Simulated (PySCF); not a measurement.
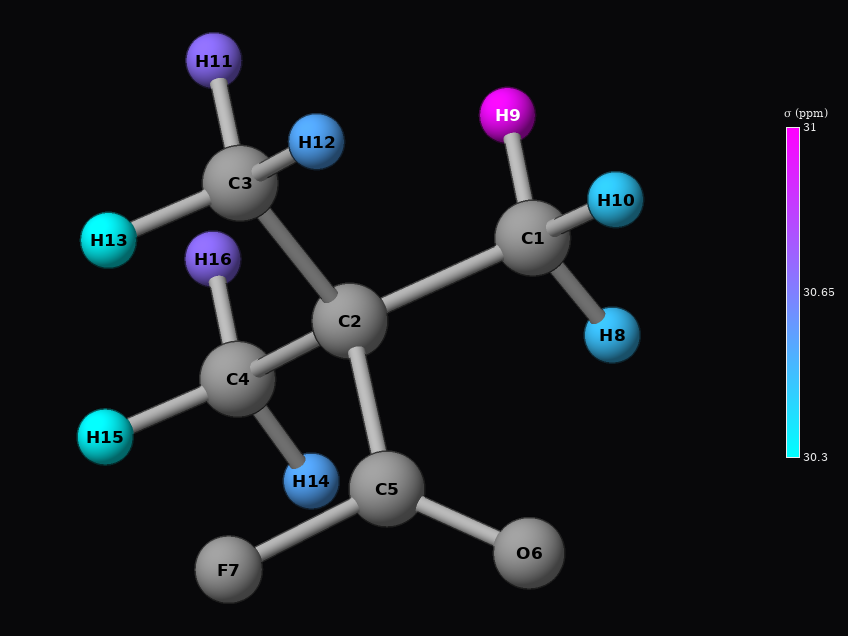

Atoms are coloured by their isotropic NMR shieldings (H only, the others grey). The geometry was computed by an optimisation with PBE0-D3(BJ)/def2-TZVP. No frequency run is at hand to confirm it as a minimum. Properties computed with GIAO WP04/pcSseg-2 NMR shielding, non-relativistic, IEF-PCM chloroform (PySCF 2.14.0).

Q: Which H atom is the most shielded (lowest chemical shift)?

A: H9 (30.97 ppm).

Q: Which H atom is the least shielded (highest chemical shift)?

A: H13, H15 (30.31 ppm).

Q: How wide is the range of H shifts?

A: 0.66 ppm.

Give the isotropic NMR shieldings of the H atoms atom by atom.

| atom | σ (ppm) |
| --- | --- |
| H8 | 30.46 |
| H9 | 30.97 |
| H10 | 30.44 |
| H11 | 30.69 |
| H12 | 30.53 |
| H13 | 30.31 |
| H14 | 30.54 |
| H15 | 30.31 |
| H16 | 30.70 |

Timing: the WP04/pcSseg-2 NMR shielding run behind this (16 atoms in its input) needed 49 s on one thread of AMD EPYC 9R45, with a peak memory of 1.8 GiB. The host was shared, so the time is rough.
